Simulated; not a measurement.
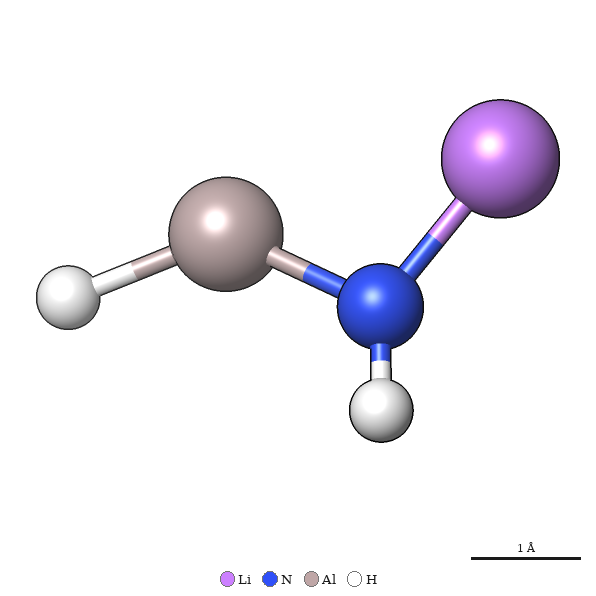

Simulated data, not a measurement (program: the program).

A ball-and-stick model of a molecule. Every bond is drawn as one stick, whatever its order.

The species is neutral and a spin doublet.

Description:

Formula AlH2LiN. SMILES: `[Li][NH][AlH]`. The point group is Cs. It is an open-shell species. All atoms lie on one plane. Coordination: 1 N trigonal planar; 1 Al bent.

Timing: the PBE0-D4/def2-TZVP relaxation behind this (5 atoms in its input) took 18 s (wall time) on 2 threads of Intel Xeon Platinum 8559C. The host was shared, so the time is rough. The program was a development build.
